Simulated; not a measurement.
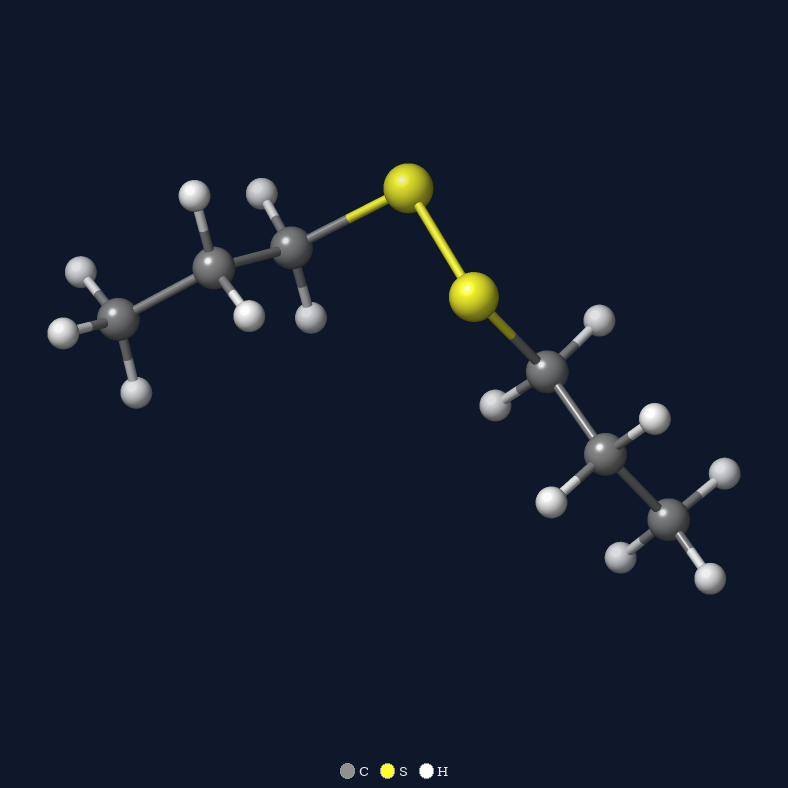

The structure as it stands in the input.

Input file:

```yaml
crystal:
  periodic: [false, false, false]
  atoms:
    - {symbol: C, position_ang: [-1.484147, -3.638524, 0.779189]}
    - {symbol: C, position_ang: [-1.855163, -2.264645, 0.245165]}
    - {symbol: C, position_ang: [-1.065885, -1.161906, 0.928163]}
    - {symbol: S, position_ang: [-1.563555, 0.444094, 0.241831]}
    - {symbol: S, position_ang: [-0.482244, 1.770950, 1.329562]}
    - {symbol: C, position_ang: [1.087973, 1.886508, 0.429471]}
    - {symbol: C, position_ang: [0.978005, 2.521206, -0.941551]}
    - {symbol: C, position_ang: [2.318220, 2.573693, -1.656471]}
    - {symbol: H, position_ang: [-1.680300, -3.711177, 1.852137]}
    - {symbol: H, position_ang: [-0.423593, -3.851345, 0.620456]}
    - {symbol: H, position_ang: [-2.059063, -4.422356, 0.281521]}
    - {symbol: H, position_ang: [-1.676986, -2.224179, -0.834423]}
    - {symbol: H, position_ang: [-2.925465, -2.084967, 0.389043]}
    - {symbol: H, position_ang: [0.006357, -1.300167, 0.769378]}
    - {symbol: H, position_ang: [-1.256261, -1.149241, 2.003396]}
    - {symbol: H, position_ang: [1.723069, 2.485970, 1.091691]}
    - {symbol: H, position_ang: [1.534703, 0.890211, 0.372134]}
    - {symbol: H, position_ang: [0.259407, 1.948309, -1.535182]}
    - {symbol: H, position_ang: [0.562712, 3.527838, -0.835594]}
    - {symbol: H, position_ang: [3.050518, 3.155891, -1.090025]}
    - {symbol: H, position_ang: [2.731071, 1.570864, -1.797381]}
    - {symbol: H, position_ang: [2.220637, 3.033006, -2.642500]}
basis:
  gaussian: {orbitals: "6-31G*"}
hamiltonian: {xc: {name: r2SCAN}, dispersion: d4}
md: {timestep: 0.5 fs, n_steps: 30, ensemble: nvt_langevin, temperature: 300, initial_velocities: maxwell_boltzmann, friction: 0.01, seed: 626}
```

Command:

```sh
dft run in.yaml --threads 4 --pin off --events-out ev --progress --plain --max-ram 66560MiB --backend cpu
```

What the program printed (its end):

```
mean field -28114.76858149 eV, -1033.1986884950 hartree, gradient 1.2e-5 eV, S^2 0.000000; 0 other end points of the search recorded, 0 dependent functions left out
the calculation of the forces begins
reference -28114.76859265 eV, -1033.1986889052 hartree; 41, 41 occupied and 115, 115 virtual orbitals, 2046 factors
2046 factors; their error is unknown
mean field -28114.76858149 eV, -1033.1986884950 hartree, gradient 1.2e-5 eV, S^2 0.000000; 1 other end points of the search recorded, 0 dependent functions left out
the calculation of the forces begins
reference -28114.76859265 eV, -1033.1986889052 hartree; 41, 41 occupied and 115, 115 virtual orbitals, 2046 factors
md step    30: t =    15.00 fs  T =   197.6 K  F+E_penalty+E_count = -28114.91400917 eV  E_kin = 0.561808 eV  (51 SCF iters)
Total energy: -28114.91402033 eV, -1033.2040332740 hartree
Atom 0 at    -1.581608    -3.693555     0.877105 Å, force    -1.539972     0.103271     0.329001 eV/Å
Atom 1 at    -1.874224    -2.306181     0.274102 Å, force    -0.459231     0.222045    -0.381494 eV/Å
Atom 2 at    -1.041089    -1.169390     0.918551 Å, force     0.213008    -0.245436    -0.440043 eV/Å
Atom 3 at    -1.579998     0.471026     0.243346 Å, force    -0.686294    -0.672115    -0.479395 eV/Å
Atom 4 at    -0.462241     1.776743     1.275947 Å, force     0.362547     0.545294     0.859793 eV/Å
Atom 5 at     1.147081     1.950287     0.385592 Å, force    -0.727661     0.395836     1.473349 eV/Å
Atom 6 at     0.970913     2.550024    -0.960713 Å, force    -0.420676     0.559544    -1.235418 eV/Å
Atom 7 at     2.335484     2.574334    -1.623121 Å, force     0.210170    -0.686683    -1.592007 eV/Å
Atom 8 at    -1.885326    -3.691977     1.940927 Å, force     0.487258     0.044674    -0.116360 eV/Å
Atom 9 at    -0.557255    -3.991034     0.763950 Å, force     0.806819    -0.134175     0.075440 eV/Å
Atom 10 at    -2.217199    -4.498578     0.443810 Å, force     0.303247     0.532971    -0.190368 eV/Å
Atom 11 at    -1.686130    -2.312901    -0.826701 Å, force    -0.038340     0.018830     0.550453 eV/Å
Atom 12 at    -2.964167    -2.077988     0.391148 Å, force     0.608648    -0.116560     0.001573 eV/Å
Atom 13 at     0.011252    -1.245093     0.563359 Å, force    -0.359885    -0.279000     0.735738 eV/Å
Atom 14 at    -1.138532    -1.140777     2.028668 Å, force     0.245358    -0.097350    -0.639776 eV/Å
Atom 15 at     1.657977     2.679722     1.066435 Å, force    -0.001147    -0.619828    -0.398515 eV/Å
Atom 16 at     1.680929     0.990861     0.396187 Å, force     0.043562     0.121678    -0.107061 eV/Å
Atom 17 at     0.182597     2.055230    -1.550074 Å, force     0.428275    -0.610770    -0.020239 eV/Å
Atom 18 at     0.533020     3.569473    -0.922890 Å, force     0.507217    -0.108808     0.480065 eV/Å
Atom 19 at     3.021772     3.075824    -0.950260 Å, force     0.502522     0.239070     0.005346 eV/Å
Atom 20 at     2.750951     1.551776    -1.862664 Å, force    -0.463888     0.695632     0.546592 eV/Å
Atom 21 at     2.329336     3.079970    -2.613489 Å, force    -0.021536     0.091881     0.543324 eV/Å
Dipole moment:     0.382321    -0.315492    -0.113790 e Å
```

The calculation finished and met its thresholds.

The run behind this (22 atoms in its input) took 2.8 min of wall time on 4 threads of AMD EPYC 7R13. The host was shared, so the time is rough. The program was a development build.
